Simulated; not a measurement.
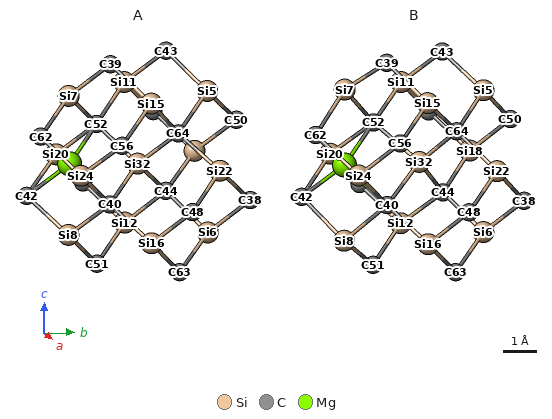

Two geometries of a defect cell of composition Si₃₂C₃₂Mg (cell charge −1), drawn at one scale. One is the start of a relaxation, the other its converged end. A ball-and-stick model of the atoms within 4.2 Å of the atom that moves most (axes of the cell of the calculation (origin shifted)), seen slightly off an axis.

Method: DFT, PBEsol, PAW, plane waves. Set-up: plane-wave cutoff 420 eV; k-point mesh 1 × 1 × 1; mesh shifted by (0.25, 0.25, 0.25); collinear spin; atoms relaxed in a fixed cell; force threshold 0.03 eV/Å; at most 80 steps.

Question: Which one is relaxed?

Answer: Structure B is the relaxed one. Over 4 geometry steps the energy falls by 3.967 eV per cell of the calculation. The largest force component goes from 6.8 to 0.026 eV/Å. The largest moves, 0.20 Å, are those of Si atoms. By element the largest moves are Si 0.20 Å, C 0.11 Å, Mg 0.05 Å. The cell stays as it was. Among the contacts that change: Mg–Si 2.108 → 2.342 Å, Mg–Si 2.158 → 2.346 Å, C–Si 1.861 → 2.031 Å, C–Si 1.830 → 1.985 Å. Among the angles between lasting bonds that change: C–Si–C 109.5° → 117.4°, Si–C–Si 112.1° → 105.6°, C–Si–C 110.2° → 104.8°. The program noted that the starting moments weren't kept. The run may lie on a higher electronic state than the lowest, so the end point isn't shown to be the ground-state structure. Cost: 4.6 s on 1 × NVIDIA GB200 with 8 threads of Arm Neoverse-V2, peak memory 1.7 GiB.

Limits of the set-up: the cell is charged, on a uniform background, and energies carry no finite-size correction.
